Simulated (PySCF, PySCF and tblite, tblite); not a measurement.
# C5H9FO: telling isomers apart by computed NMR, part 4 of 4

PySCF and tblite. Atoms count from 0. Earlier steps stand in the parts before.

## 13. Shieldings, isomer B, conformer 1: X3LYP/cc-pVDZ

The job: settings as JSON, then the geometry in Å.

```
{"job": {"xc": "X3LYP", "basis": "cc-pVDZ", "grid": 3, "kind": "nmr", "pop": false}, "charge": 0, "multiplicity": 1}
C      2.230025     0.865217    -0.198569
O      1.298986    -0.011169     0.393140
C      0.253627    -0.371347    -0.460571
C     -0.779853    -1.318142     0.171963
C     -1.908901    -0.434019    -0.382221
C     -0.876595     0.659209    -0.675226
F     -0.940579     1.217607    -1.929081
H      1.756427     1.800886    -0.514592
H      2.707577     0.401251    -1.069865
H      2.979978     1.075050     0.560827
H      0.636617    -0.731383    -1.425772
H     -0.708108    -1.285770     1.255639
H     -0.753703    -2.349712    -0.166571
H     -2.335293    -0.823645    -1.303651
H     -2.707292    -0.166847     0.304492
H     -0.860510     1.481758     0.043975
```

Output:

```text
coarse grid: 13184 points
cycle   1  E = -370.7083796025  dE =  9.276e-01  |g| = 7.359e-01  |ddm| = 7.282e+00
cycle   2  E = -370.6000728791  dE =  1.083e-01  |g| = 1.083e+00  |ddm| = 2.463e+00
cycle   3  E = -370.8075269812  dE = -2.075e-01  |g| = 1.019e-01  |ddm| = 1.411e+00
cycle   4  E = -370.8094367570  dE = -1.910e-03  |g| = 4.165e-02  |ddm| = 2.075e-01
cycle   5  E = -370.8098250213  dE = -3.883e-04  |g| = 5.561e-03  |ddm| = 6.708e-02
cycle   6  E = -370.8098296174  dE = -4.596e-06  |g| = 2.966e-03  |ddm| = 1.219e-02
final grid: 187208 points
cycle   7  E = -370.8245914896  dE = -2.993e-05  |g| = 5.839e-03  |ddm| = 4.894e-02
cycle   8  E = -370.8245847402  dE =  6.749e-06  |g| = 8.227e-03  |ddm| = 2.120e-02
cycle   9  E = -370.8245992721  dE = -1.453e-05  |g| = 8.310e-04  |ddm| = 1.175e-02
cycle  10  E = -370.8245994029  dE = -1.307e-07  |g| = 1.935e-04  |ddm| = 1.453e-03
cycle  11  E = -370.8245994106  dE = -7.693e-09  |g| = 3.893e-05  |ddm| = 3.153e-04
cycle  12  E = -370.8245994109  dE = -2.750e-10  |g| = 1.885e-05  |ddm| = 8.268e-05
converged SCF energy = -370.8245994109

GIAO shielding tensors (ppm)
atom      isotropic    diamagn.    paramagn.     s11        s22        s33       span
  0 C      140.278     243.735    -103.457    109.270    120.287    191.276     82.006
  1 O      289.068     391.713    -102.645    272.773    277.539    316.893     44.120
  2 C      111.479     248.007    -136.528     92.177     98.988    143.272     51.095
  3 C      174.180     250.382     -76.202    159.900    168.158    194.482     34.581
  4 C      171.795     251.186     -79.391    156.824    166.448    192.113     35.289
  5 C      101.960     248.506    -146.546     70.916     89.180    145.784     74.868
  6 F      362.384     469.566    -107.182    316.244    379.076    391.831     75.586
  7 H       28.232      30.865      -2.633     24.575     26.645     33.477      8.902
  8 H       28.663      29.393      -0.731     25.394     26.268     34.326      8.932
  9 H       28.214      29.151      -0.937     24.389     26.045     34.209      9.820
 10 H       28.065      32.880      -4.814     25.605     28.293     30.298      4.693
 11 H       30.384      32.333      -1.950     27.852     28.683     34.616      6.764
 12 H       29.739      30.140      -0.401     26.682     27.038     35.498      8.816
 13 H       30.182      29.621       0.560     27.711     28.066     34.767      7.056
 14 H       29.693      29.907      -0.214     26.670     26.967     35.441      8.772
 15 H       26.929      32.917      -5.988     24.957     27.379     28.451      3.494
```

It took 17 s on 1 thread of AMD EPYC 9R45, shared host.

In short: HOMO -6.92 eV, LUMO 1.53 eV; dipole 0.53 D.

## 14. Single-point energy, isomer B, conformer 1: OPBE/pcseg-1

Changed since step 13:

```diff
@@ -1,2 +1,2 @@
-{"job": {"xc": "X3LYP", "basis": "cc-pVDZ", "grid": 3, "kind": "nmr", "pop": false}, "charge": 0, "multiplicity": 1}
+{"job": {"xc": "OPBE", "basis": "pcseg-1", "kind": "sp"}, "charge": 0, "multiplicity": 1}
 C      2.230025     0.865217    -0.198569
```

Output:

```text
coarse grid: 13184 points
cycle   1  E = -370.5733978794  dE =  6.951e-01  |g| = 6.542e-01  |ddm| = 3.921e+00
cycle   2  E = -370.4125729601  dE =  1.608e-01  |g| = 1.130e+00  |ddm| = 1.937e+00
cycle   3  E = -370.6584575068  dE = -2.459e-01  |g| = 1.429e-01  |ddm| = 1.313e+00
cycle   4  E = -370.6624261538  dE = -3.969e-03  |g| = 4.998e-02  |ddm| = 1.706e-01
cycle   5  E = -370.6629588303  dE = -5.327e-04  |g| = 7.573e-03  |ddm| = 4.784e-02
cycle   6  E = -370.6629669825  dE = -8.152e-06  |g| = 4.499e-03  |ddm| = 1.104e-02
cycle   7  E = -370.6629714228  dE = -4.440e-06  |g| = 6.320e-04  |ddm| = 4.767e-03
final grid: 127200 points
cycle   8  E = -370.7162291916  dE = -4.842e-05  |g| = 2.513e-02  |ddm| = 6.657e-02
cycle   9  E = -370.7159253138  dE =  3.039e-04  |g| = 4.743e-02  |ddm| = 5.996e-02
cycle  10  E = -370.7163449965  dE = -4.197e-04  |g| = 3.464e-03  |ddm| = 4.290e-02
cycle  11  E = -370.7163477434  dE = -2.747e-06  |g| = 4.691e-04  |ddm| = 4.483e-03
cycle  12  E = -370.7163477878  dE = -4.438e-08  |g| = 1.338e-04  |ddm| = 5.870e-04
cycle  13  E = -370.7163477909  dE = -3.093e-09  |g| = 5.284e-05  |ddm| = 1.512e-04
cycle  14  E = -370.7163477914  dE = -5.372e-10  |g| = 1.093e-05  |ddm| = 5.388e-05
converged SCF energy = -370.7163477914
```

Wall time 14 s (1 thread of AMD EPYC 9R45, shared host).

This run: HOMO -5.77 eV, LUMO 0.55 eV; dipole 0.49 D.

## 15. Shieldings, isomer B, conformer 2: X3LYP/cc-pVDZ

The job: settings as JSON, then the geometry in Å.

```
{"job": {"xc": "X3LYP", "basis": "cc-pVDZ", "grid": 3, "kind": "nmr", "pop": false}, "charge": 0, "multiplicity": 1}
C      2.303310     0.669827    -0.239906
O      1.100447     0.375306    -0.909001
C      0.199209    -0.360813    -0.133977
C     -0.635379     0.403827     0.923464
C     -1.908836    -0.240018     0.352282
C     -1.104307    -0.701717    -0.868017
F     -1.259040    -2.020985    -1.207009
H      2.915780     1.231492    -0.941786
H      2.828088    -0.247968     0.051761
H      2.125303     1.275208     0.655955
H      0.675955    -1.260649     0.278074
H     -0.596721     1.477101     0.751512
H     -0.409188     0.188555     1.964577
H     -2.251701    -1.090291     0.937216
H     -2.744790     0.423740     0.150177
H     -1.245727    -0.113670    -1.776735
```

Output:

```text
coarse grid: 13184 points
cycle   1  E = -370.7068617034  dE =  9.302e-01  |g| = 7.335e-01  |ddm| = 7.283e+00
cycle   2  E = -370.6028165252  dE =  1.040e-01  |g| = 1.072e+00  |ddm| = 2.491e+00
cycle   3  E = -370.8059420657  dE = -2.031e-01  |g| = 1.016e-01  |ddm| = 1.424e+00
cycle   4  E = -370.8077927614  dE = -1.851e-03  |g| = 4.292e-02  |ddm| = 2.055e-01
cycle   5  E = -370.8082109531  dE = -4.182e-04  |g| = 5.699e-03  |ddm| = 6.922e-02
cycle   6  E = -370.8082159821  dE = -5.029e-06  |g| = 2.896e-03  |ddm| = 1.172e-02
final grid: 187208 points
cycle   7  E = -370.8236623233  dE = -3.183e-05  |g| = 6.064e-03  |ddm| = 4.485e-02
cycle   8  E = -370.8236543414  dE =  7.982e-06  |g| = 8.770e-03  |ddm| = 2.130e-02
cycle   9  E = -370.8236703599  dE = -1.602e-05  |g| = 8.163e-04  |ddm| = 1.207e-02
cycle  10  E = -370.8236704870  dE = -1.271e-07  |g| = 2.029e-04  |ddm| = 1.513e-03
cycle  11  E = -370.8236704960  dE = -8.945e-09  |g| = 3.627e-05  |ddm| = 3.438e-04
cycle  12  E = -370.8236704962  dE = -2.130e-10  |g| = 1.888e-05  |ddm| = 7.589e-05
converged SCF energy = -370.8236704962

GIAO shielding tensors (ppm)
atom      isotropic    diamagn.    paramagn.     s11        s22        s33       span
  0 C      140.070     243.555    -103.485    108.033    120.315    191.862     83.830
  1 O      285.082     391.431    -106.349    260.455    271.881    322.910     62.455
  2 C      111.628     248.223    -136.595     92.517     95.207    147.159     54.642
  3 C      173.894     250.457     -76.563    153.998    175.989    191.696     37.698
  4 C      171.770     250.857     -79.086    156.506    166.547    192.258     35.752
  5 C      103.262     247.797    -144.536     75.800     90.865    143.120     67.321
  6 F      365.055     468.030    -102.975    320.460    379.599    395.106     74.646
  7 H       28.190      28.794      -0.604     24.382     25.985     34.203      9.821
  8 H       28.742      29.711      -0.969     25.296     26.450     34.480      9.184
  9 H       28.491      30.872      -2.381     24.621     26.831     34.022      9.401
 10 H       28.028      33.481      -5.453     25.289     28.648     30.148      4.858
 11 H       30.521      32.584      -2.062     27.354     29.443     34.766      7.411
 12 H       29.752      31.869      -2.117     26.297     27.875     35.085      8.788
 13 H       30.139      30.064       0.076     27.643     28.034     34.741      7.099
 14 H       29.658      29.440       0.218     26.522     27.092     35.360      8.839
 15 H       26.921      31.397      -4.477     24.262     27.554     28.946      4.683
```

Wall time 16 s (1 thread of AMD EPYC 9R45, shared host).

Key values: HOMO -7.02 eV, LUMO 1.41 eV; dipole 2.10 D.

## 16. Single-point energy, isomer B, conformer 2: OPBE/pcseg-1

Changed since step 15:

```diff
@@ -1,2 +1,2 @@
-{"job": {"xc": "X3LYP", "basis": "cc-pVDZ", "grid": 3, "kind": "nmr", "pop": false}, "charge": 0, "multiplicity": 1}
+{"job": {"xc": "OPBE", "basis": "pcseg-1", "kind": "sp"}, "charge": 0, "multiplicity": 1}
 C      2.303310     0.669827    -0.239906
```

Output:

```text
coarse grid: 13184 points
cycle   1  E = -370.5721640511  dE =  6.980e-01  |g| = 6.525e-01  |ddm| = 3.927e+00
cycle   2  E = -370.4147880114  dE =  1.574e-01  |g| = 1.121e+00  |ddm| = 1.975e+00
cycle   3  E = -370.6575504366  dE = -2.428e-01  |g| = 1.405e-01  |ddm| = 1.345e+00
cycle   4  E = -370.6612705903  dE = -3.720e-03  |g| = 5.274e-02  |ddm| = 1.675e-01
cycle   5  E = -370.6618740690  dE = -6.035e-04  |g| = 7.761e-03  |ddm| = 5.048e-02
cycle   6  E = -370.6618833931  dE = -9.324e-06  |g| = 4.315e-03  |ddm| = 1.119e-02
cycle   7  E = -370.6618875971  dE = -4.204e-06  |g| = 6.745e-04  |ddm| = 4.800e-03
final grid: 127200 points
cycle   8  E = -370.7153124795  dE = -4.532e-05  |g| = 2.554e-02  |ddm| = 6.449e-02
cycle   9  E = -370.7149996020  dE =  3.129e-04  |g| = 4.818e-02  |ddm| = 5.980e-02
cycle  10  E = -370.7154320753  dE = -4.325e-04  |g| = 3.566e-03  |ddm| = 4.224e-02
cycle  11  E = -370.7154349804  dE = -2.905e-06  |g| = 4.398e-04  |ddm| = 4.796e-03
cycle  12  E = -370.7154350161  dE = -3.569e-08  |g| = 1.473e-04  |ddm| = 5.917e-04
cycle  13  E = -370.7154350200  dE = -3.878e-09  |g| = 5.034e-05  |ddm| = 1.652e-04
cycle  14  E = -370.7154350205  dE = -4.721e-10  |g| = 1.179e-05  |ddm| = 5.467e-05
converged SCF energy = -370.7154350205
```

Wall time 13 s (1 thread of AMD EPYC 9R45, shared host).

In short: HOMO -5.87 eV, LUMO 0.50 eV; dipole 2.24 D.

## 17. Averages, isomer B: properties at X3LYP/cc-pVDZ

The job: settings as JSON, then the geometry in Å.

```
{"job": {"study": "conf", "smiles": "CO[C@H]1CC[C@@H]1F", "search": {"seed": 7255, "n_embed": 60, "ff_keep": 14, "window": 2.5, "nmax": 6, "temps": [250, 298.15, 350], "t_ref": 298.15, "order": 0.0005}, "level": {"nmr": {"xc": "X3LYP", "basis": "cc-pVDZ", "grid": 3}, "sp": {"xc": "OPBE", "basis": "pcseg-1"}, "change": "X3LYP/cc-pVDZ; energies OPBE/pcseg-1; grid level 3"}, "kind": "conf"}, "charge": 0, "multiplicity": 1}
C      2.230025     0.865217    -0.198569
O      1.298986    -0.011169     0.393140
C      0.253627    -0.371347    -0.460571
C     -0.779853    -1.318142     0.171963
C     -1.908901    -0.434019    -0.382221
C     -0.876595     0.659209    -0.675226
F     -0.940579     1.217607    -1.929081
H      1.756427     1.800886    -0.514592
H      2.707577     0.401251    -1.069865
H      2.979978     1.075050     0.560827
H      0.636617    -0.731383    -1.425772
H     -0.708108    -1.285770     1.255639
H     -0.753703    -2.349712    -0.166571
H     -2.335293    -0.823645    -1.303651
H     -2.707292    -0.166847     0.304492
H     -0.860510     1.481758     0.043975
```

Output:

```text
conformer  sym    E(xTB)   E(DFT)   G(298.15 K)  weight  dipole/D
    1     C1      0.000    0.000    0.000   0.7531    0.493
    2     C1      0.634    0.700    0.661   0.2469    2.237

mean shielding (ppm) by class
class atoms           250 K   298.15 K      350 K
  0 C  0            140.235    140.227     140.22
  1 O  1            288.237    288.084    287.954
  2 C  2             111.51    111.516    111.521
  3 C  3             174.12    174.109      174.1
  4 C  4             171.79    171.789    171.788
  5 C  5            102.231    102.282    102.324
  6 F  6            362.941    363.043     363.13
  7 H  7,8,9         28.392     28.396     28.399
  8 H  10            28.058     28.056     28.055
  9 H  11            30.412     30.418     30.422
 10 H  12            29.742     29.743     29.743
 11 H  13            30.173     30.171      30.17
 12 H  14            29.685     29.684     29.683
 13 H  15            26.927     26.927     26.927
```

Wall time 61 s (1 thread of AMD EPYC 9R45, shared host). This counts the runs that the step sums up.

Against the first level, at 298 K (shieldings, ppm; largest changes first):

```tsv
atoms	B3LYP/pcSseg-1 in benzene	X3LYP/cc-pVDZ	change
C5	82.8	102.3	+19.5
C0	122.6	140.2	+17.7
C2	94.3	111.5	+17.2
C4	158.0	171.8	+13.8
C3	160.6	174.1	+13.5
F6	355.8	363.0	+7.2
O1	281.4	288.1	+6.7
H14	29.51	29.68	+0.18
H10	27.88	28.06	+0.18
H13	30.00	30.17	+0.18
```

Weights: from B3LYP/pcSseg-1 in benzene energies 1: 72 %, 2: 28 %; from OPBE/pcseg-1 energies 1: 75 %, 2: 25 % (with a dispersion term where the level has one and the same thermal terms, so they don't follow from the SCF energies alone). Times: 34 s and 61 s.

## 18. The test of assignment

The job: settings as JSON, then the geometry in Å.

```
{"job": {"study": "set", "relation": "diastereomers", "members": [{"smiles": "[CH3:1][O:2][C@@H:3]1[CH2:4][CH2:5][C@@H:6]1[F:7]"}, {"smiles": "[CH3:1][O:2][C@H:3]1[CH2:4][CH2:5][C@@H:6]1[F:7]"}], "charge": 0, "search": {"seed": 7255, "n_embed": 60, "ff_keep": 14, "window": 2.5, "nmax": 6, "temps": [250, 298.15, 350], "t_ref": 298.15, "order": 0.0005}, "level": {"nmr": {"xc": "B3LYP", "basis": "pcSseg-1", "solvent": "benzene"}}, "dp4": {"C": [2.5, 10], "H": [0.15, 10]}, "second_levels": [{"nmr": {"xc": "X3LYP", "basis": "cc-pVDZ", "grid": 3}, "wide": true, "sp": {"xc": "OPBE", "basis": "pcseg-1"}, "change": "X3LYP/cc-pVDZ; energies OPBE/pcseg-1; grid level 3"}], "kind": "set"}, "charge": 0, "multiplicity": 1}
C      2.278067     0.071696    -0.669603
O      0.968035    -0.299710    -1.029725
C      0.118774    -0.507176     0.055011
C     -1.315766    -0.862204    -0.371552
C     -1.862104     0.313664     0.455423
C     -0.431146     0.748852     0.794713
F     -0.075843     1.939729     0.215406
H      2.842227     0.134752    -1.597531
H      2.732463    -0.681782    -0.013343
H      2.297689     1.042938    -0.166012
H      0.565148    -1.220511     0.766139
H     -1.443404    -0.739933    -1.443456
H     -1.653727    -1.850324    -0.072200
H     -2.445520     0.024820     1.325916
H     -2.407267     1.060292    -0.115995
H     -0.175225     0.833842     1.855397
```

Output:

```text
isomer  G rel   conformers  SMILES
A     3.096      4   CO[C@@H]1CC[C@@H]1F
B     0.000      2   CO[C@H]1CC[C@@H]1F

signals of isomer B at the second level: probabilities [0.0, 1.0]
```

The 2 candidates (diastereomers), with energies and dipoles from their ensembles above, at 298 K; shieldings at B3LYP/pcSseg-1 in benzene:

```tsv
isomer	SMILES	conformers	ΔE	ΔG	μ rms (D)
A	CO[C@@H]1CC[C@@H]1F	4	3.21	3.10	2.23
B	CO[C@H]1CC[C@@H]1F	2	0.00	0.00	1.45
```

Energies in kcal/mol.

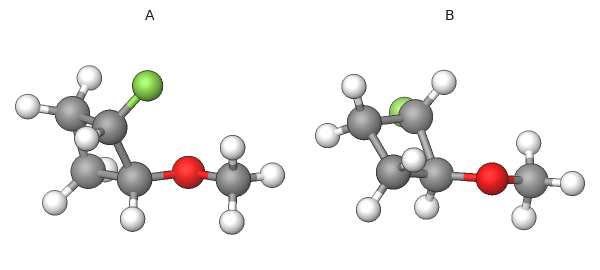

The leading conformer of each candidate.

The signals of isomer B, computed at a second level (X3LYP/cc-pVDZ), stand in for a spectrum. The test takes 5 C values, 7 H values (hydrogens on carbon alone). Each candidate's shieldings are matched to them by assigned atoms (like hydrogens of one group may swap) by a straight-line fit, or by a shift alone where signals are few or close (slope 1; a small slope inflates the errors), and the errors are weighed by Student-t tails (C: width 2.5 ppm, H: width 0.15 ppm).

```tsv
candidate	C slope	C mean error	C largest	H slope	H mean error	H largest	P(C)	P(H)	P(all)
A	0.93	1.8	3.3	0.91	0.19	0.40	5.7	0.0	0.0
B	1.07	0.7	1.2	1.01	0.02	0.04	94.3	100.0	100.0
```

Errors in ppm, probabilities in per cent.

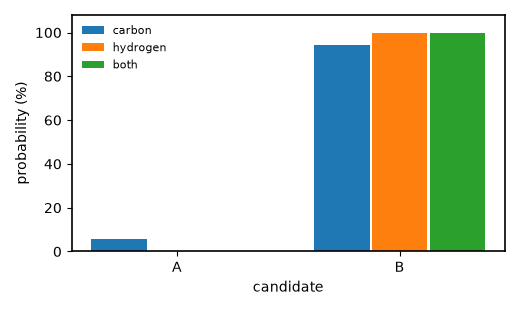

Probabilities for the signals of isomer B.

## 19. Summary of results

What follows sums up all 4 parts.

```
                                                      quantity                                                value
                                          conformers, isomer A  4; the first in weight is no. 2 (C1), 55 % at 298 K
                             root-mean-square dipole, isomer A                                               2.23 D
averaged $^{13}$C shifts, isomer A (B3LYP/pcSseg-1 in benzene)                     95.6, 82.5, 61.8, 29.7, 26.3 ppm
 averaged $^{1}$H shifts, isomer A (B3LYP/pcSseg-1 in benzene)         5.19, 3.92, 3.66, 2.38, 2.34, 2.11, 2.06 ppm
                                          conformers, isomer B  2; the first in weight is no. 1 (C1), 72 % at 298 K
                             root-mean-square dipole, isomer B                                               1.45 D
averaged $^{13}$C shifts, isomer B (B3LYP/pcSseg-1 in benzene)                     99.5, 88.0, 59.7, 24.3, 21.8 ppm
 averaged $^{1}$H shifts, isomer B (B3LYP/pcSseg-1 in benzene)         5.07, 3.94, 3.58, 2.31, 2.23, 1.82, 1.50 ppm
                                         lowest in free energy                                             isomer B
                                  signals of B (X3LYP/cc-pVDZ)                                    best fit B, 100 %
```

What this shows: At 298 K conformer 2 holds 55 % of the ensemble for isomer A (60 % at 250 K, 51 % at 350 K). Among conformers of isomer A over 5 %, C3 differs by 4.5 ppm, while the average moves by 0.3 ppm from 250 to 350 K. At 298 K conformer 1 holds 72 % of the ensemble for isomer B (76 % at 250 K, 69 % at 350 K). Among conformers of isomer B over 5 %, H11 differs by 0.14 ppm, while the average moves by 0.01 ppm from 250 to 350 K. Going from B3LYP/pcSseg-1 in benzene to X3LYP/cc-pVDZ moves C5 of isomer B most, by 19.5 ppm of raw shielding; the energies behind both averages, dispersion terms included where typed, rank the same conformer first. The test names the right isomer, B, with 100 %. The stand-in spectrum is computed, so it shares geometries and errors with the candidates; a measured one would test harder.
